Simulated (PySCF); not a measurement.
**C$_{5}$H$_{11}$N$_{2}$PSi: density, localisation and related maps**

The calculation's input:

```
{"job": {"kind": "nmr", "xc": "PBE0", "basis": "pcSseg-1"}, "charge": 0, "multiplicity": 1}
C     -2.129150    -1.451354    -0.183267
C     -1.478538    -0.404453    -0.652928
C     -1.362778     0.899743     0.085805
C     -1.606442     2.001547    -0.812207
N     -1.761855     2.874870    -1.534053
C      0.050557     1.065207     0.717811
N      1.126337     1.102612    -0.228629
Si     2.004227    -0.255179    -0.815362
P      1.625922    -1.890227     0.669113
H     -2.645216    -1.428267     0.762952
H     -2.170676    -2.378652    -0.727196
H     -0.971538    -0.445863    -1.606494
H     -2.099655     0.938622     0.896195
H      0.055670     1.986671     1.312946
H      0.214868     0.214537     1.387151
H      1.094269     1.925588    -0.811465
H      1.563900    -0.777152    -2.119968
H      3.399325     0.185042    -0.914847
H      2.511989    -1.412321     1.617121
H      2.573637    -2.740294     0.134894
```

Run with:

```sh
OMP_NUM_THREADS=1 python probes_run.py task.json out
```

Geometry: GFN2-xTB.

Method: PBE0/pcSseg-1, SCF density, gas phase, non-relativistic in PySCF.

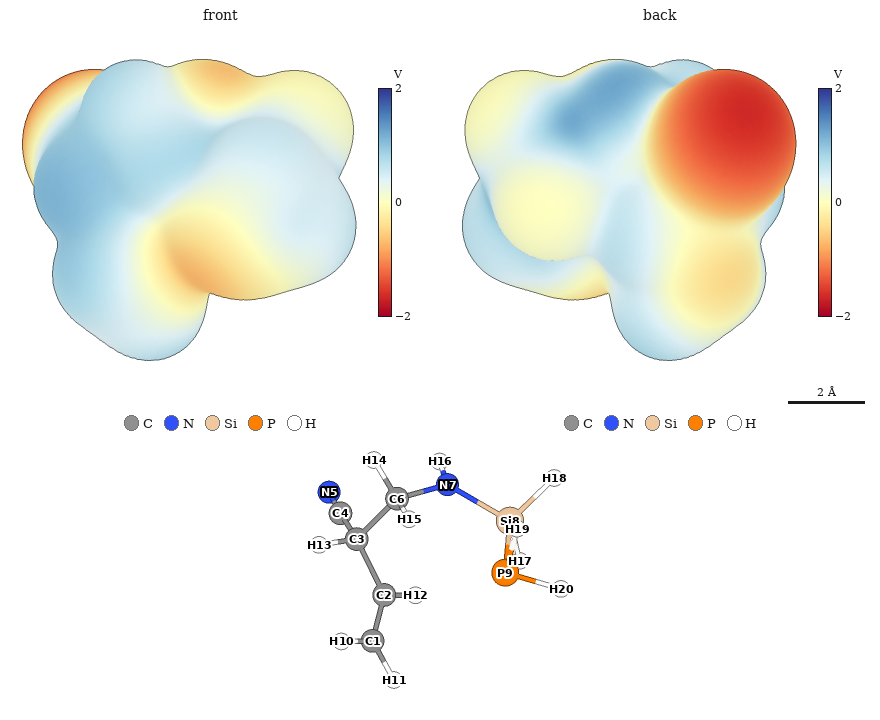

Figure 1. The molecular electrostatic potential painted on the density surface at 0.001 e/bohr³, seen from the front and from behind; the colour scale runs from red (negative) to blue (positive). The bare structure is drawn below in the same view.

Question: Where is the surface potential most negative and most positive?

Answer: The most negative region (about −1.6 V, or −37 kcal/mol for a unit charge) lies over N5, the most positive (about +1.2 V, or +28 kcal/mol for a unit charge) over Si8 and H16. N5 is a likely acceptor of a hydrogen bond.

Question: How polar is the molecule by this calculation?

Answer: Its dipole moment is 3.26 D.

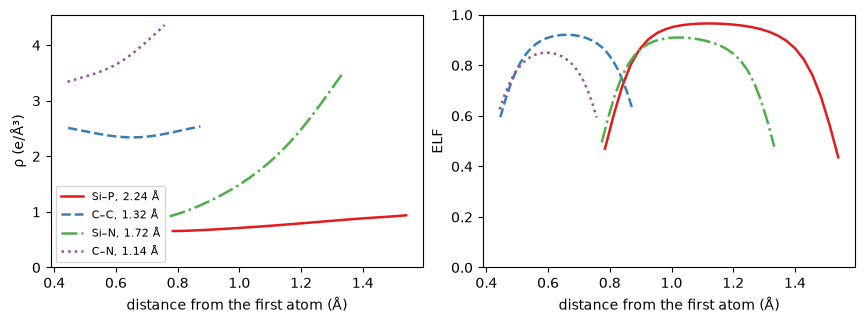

Figure 2. Electron density and ELF along straight lines between neighbouring atoms. The curves leave out the atomic cores.

Question: What kind of bonding do the profiles show?

Answer: Si–P (2.24 Å): ρ at the midpoint is about 0.76 e/Å³; the ELF peaks at about 0.95 between the atoms: localised, covalent bonding.
C–C (1.32 Å): the density is about 2.3 e/Å³ at the midpoint; the ELF peaks at about 0.90 between the atoms; a multiple bond.
Si–N (1.72 Å): the density is about 1.1 e/Å³ at the midpoint; the ELF peaks at about 0.90 between the atoms; a polar covalent bond.
C–N (1.14 Å): ρ is about 3.6 e/Å³ halfway; the ELF peaks at about 0.85 between the atoms (a short, multiple covalent bond).

Cost: the PBE0/pcSseg-1 NMR shielding run behind this (20 atoms in its input) took 1.7 min on one thread of Arm Neoverse N1, with a peak memory of 1 GiB. The host was shared with other jobs.
